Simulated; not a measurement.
**1 ML Co on Pd(001), 1 substrate layers: exchange against strain, a fit and a prediction**

One exchange coupling of 1 ML Co on Pd(001), 1 substrate layers was computed for several values of in-plane strain. Fit a simple law to all rows but one, and predict the row left out.

Calculated with an electronic-structure code; PBE; plane-wave spin-polarised DFT, collinear, PAW, exchange couplings from one run's states; PAW set soft_1.

### 1. Starting point

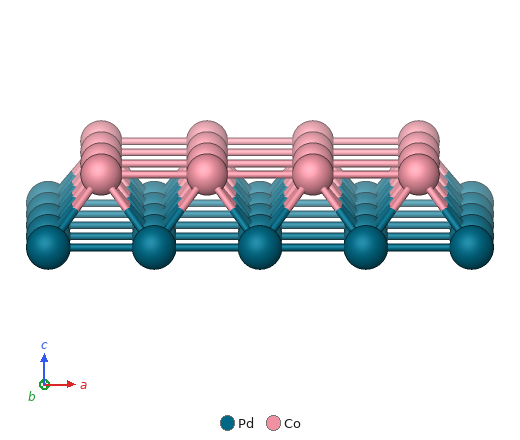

The cell as given, nearly edge on (palladium blue, cobalt pink). 4×4×1 cells are drawn. Some periodic images of atoms are drawn too.

The cell holds 2 atoms: 1 Pd and 1 Co. Its edges and angles: a = 2.753 Å, b = 2.753 Å, c = 15.763 Å, α = 90.0°, β = 90.0°, γ = 90.0°. pseudomorphic film on a typed substrate lattice, hard-sphere layer spacings, unrelaxed, 14 A of vacuum. Vacuum lies along c.

### 2. The reference run

File input.yaml:

```yaml
crystal:
  lattice:
    - [2.752767, 0.0, 0.0]
    - [0.0, 2.752767, 0.0]
    - [0.0, 0.0, 15.763243]
  atoms:
    - { symbol: Pd, position: [0.0, 0.0, 0.444071] }
    - { symbol: Co, position: [0.5, 0.5, 0.555929], spin: 2.1 }
magnetization:
  spin_polarized: true
kpoints:
  mp_grid: { grid: [12, 12, 1] }
  band_path:
    path: [[0.0, 0.0, 0.0], [0.0, 0.5, 0.0], [0.5, 0.5, 0.0], [0.0, 0.0, 0.0]]
    npoints: 11
hamiltonian:
  xc: pbe
  pseudopotentials: { kind: paw, paw: { folder: soft_1 } }
scf:
  occupations: { method: fermi_dirac, width: 0.1 }
  lower_state_search: "off"
output:
  write_bands: true
  eigenstates:
    nscf_kmesh: { grid: [22, 22, 1] }
    top_band: c36
    exchange_couplings: { magnetic: [{ species: Co }] }
checkpoint:
  read: ground.run
```

On the command line:

```
dft run input.yaml --threads 4 --pin off --max-ram 8192MiB --backend cpu --events-out ev --progress --plain --runs-dir out
```

Numbers of over 12 decimals in the logs are rounded to 6 here.

What it wrote:

```text
[...]
k-point 0 ↑: bands = [... 14 lower, -1.5218, -1.4822, -0.4025, -0.4025, -0.3481, -0.0761, 2.4703, 5.2042, ... 1 higher]
  k-point 1 ↑: bands = [... 14 lower, -1.5654, -1.4621, -0.5999, -0.3966, -0.1637, -0.1342, 2.7369, 5.3499, ... 1 higher]
  k-point 2 ↑: bands = [... 14 lower, -1.6670, -1.4258, -0.9522, -0.4196, -0.2451, 0.2727, 3.3878, 5.7777, ... 1 higher]
  k-point 27 ↓: bands = [... 14 lower, 0.4385, 1.0182, 1.0594, 1.2591, 4.9326, 4.9326, 9.1753, 9.7941, ... 1 higher]
[key lines of the parts left out:]
SCF converged after 3 iterations
Magnetization: 2.4128 μB (18.7064 up, 16.2936 down)
Free energy (F): -12097.148724 eV
Fermi energy:    0.572064 eV
```

It took 2.5 min on 4 threads of Arm Neoverse V2, shared host; peak memory 1.6 GiB; 9.8 min of CPU time.

The state is ferromagnetic, the couplings are taken by the formula for constrained moments, and E = −Σ J_ij e_i·e_j over ordered pairs of unit vectors. The series follows the Co–Co pairs at 2.75 Å that are the strongest in this run. The other runs scale the plane of the sheet and the atoms with it by 1 + ε, without relaxing, and converge the same order anew.

### 3. The series

| strain ε (%) | J (meV) | mean-field temperature (K) | largest moment (μB) | cheapest rotation on the mesh | gap |
| --- | --- | --- | --- | --- | --- |
| -4 | 28.55 | 1061 | 2.08 | not negative | none |
| -2 | 26.58 | 1000 | 2.11 | not negative | none |
| -1 | 25.62 | 968 | 2.12 | not negative | none |
| 0 | 24.65 | 936 | 2.14 | not negative | none |
| +1 | 23.71 | 903 | 2.15 | not negative | none |
| +2 | ? | ? | ? | ? | ? |
| +4 | 20.87 | 797 | 2.18 | not negative | none |

The cheapest rotation is the lowest energy of a small turn of the moments; a negative one marks a state that is not the lowest by its couplings. Wanted: J at strain ε = +2 %.

### 4. The fit

J is a net of several terms, and no law is assured; as a first guess try a power of the distance, |J| ∝ d^(−n), a straight line of ln|J| against ln(1 + ε): ln|J| = a + b ln(1 + ε), with n = −b.

| x = ln(1 + ε) | y = ln\|J\| | x − x̄ | y − ȳ | fit |
| --- | --- | --- | --- | --- |
| -0.04082 | 3.352 | -0.0372 | 0.138 | 3.360 |
| -0.02020 | 3.280 | -0.0166 | 0.0661 | 3.279 |
| -0.01005 | 3.243 | -0.00640 | 0.0293 | 3.239 |
| 0 | 3.205 | 0.00365 | -0.00925 | 3.200 |
| 0.009950 | 3.166 | 0.0136 | -0.0481 | 3.161 |
| 0.03922 | 3.038 | 0.0429 | -0.176 | 3.046 |

With x̄ = -0.003651 and ȳ = 3.214, least squares gives b = Σ(x − x̄)(y − ȳ)/Σ(x − x̄)² = -3.916 and a = ȳ − b x̄ = 3.200. At x = 0.01980 the line gives y = 3.122, so J = 22.7 meV.

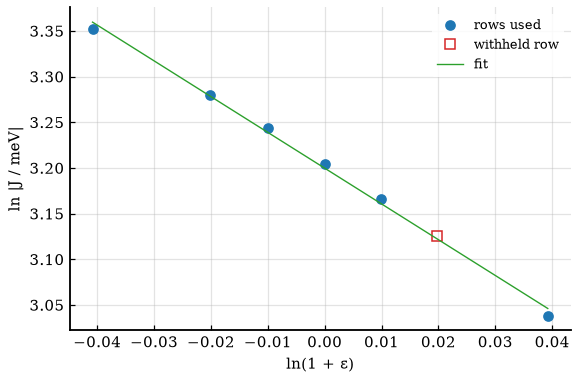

The straight-line fit, with the withheld run beside it.

### 5. What came out

```json
{
  "J predicted by the fit": "22.7 meV",
  "J of the withheld run": "22.8 meV",
  "mean-field temperature of the withheld run": "869 K",
  "largest moment of the withheld run": "2.16 μB",
  "its cheapest rotation and gap": "not negative, none"
}
```

In words: The fit predicts 22.7 meV, and the withheld run gave 22.8 meV: a miss of under 1 %. The line holds the rows used within 1 % of J. The mean exponent is n = 3.9; between neighbouring rows it runs from 3.5 to 4.4. In 7 of the 7 runs the program gave no Tyablikov temperature (low dimensional).

What this leaves open: Computed site moments are counted inside spheres whose size follows the cell. Atoms were strained with the cell and not relaxed. Temperatures are mean-field values for classical spins, which lie above the model's own transition. Against total energies, these couplings put the other orders at 141 meV («antiferro q=(0,1/2,0) +−», self-consistent 165) and 213 meV («antiferro q=(1/2,1/2,0) +−», self-consistent 211) a magnetic atom above «ferro +» (free energies at a smearing of 0.1 eV; pairs out to 6.2 Å, the last 1 Å of which moves the sums by up to 16 meV; q in fractions of the reciprocal vectors of the smallest cell). The self-consistent state leaves out spin–orbit coupling, though moments sit on 4d or 5d atoms. The program's own search for lower states was off in the run that this rests on.

[Logs and program files are shortened in this print: banners, set-up blocks, solver, clock and traceback lines can be left out without a mark of their own.]

[Logs are printed without paths, hosts, clocks, repeated set-up lines and the standing remarks that a program may print on its own settings, such as how far it seeks lower states.]

[Hosts, paths, dates, database ids (printed as entryN), source tags and the programs' standing remarks are cut or masked in the printed files.]

[Where a cell is said to come from a database of computed structures, the database is the Materials Project.]
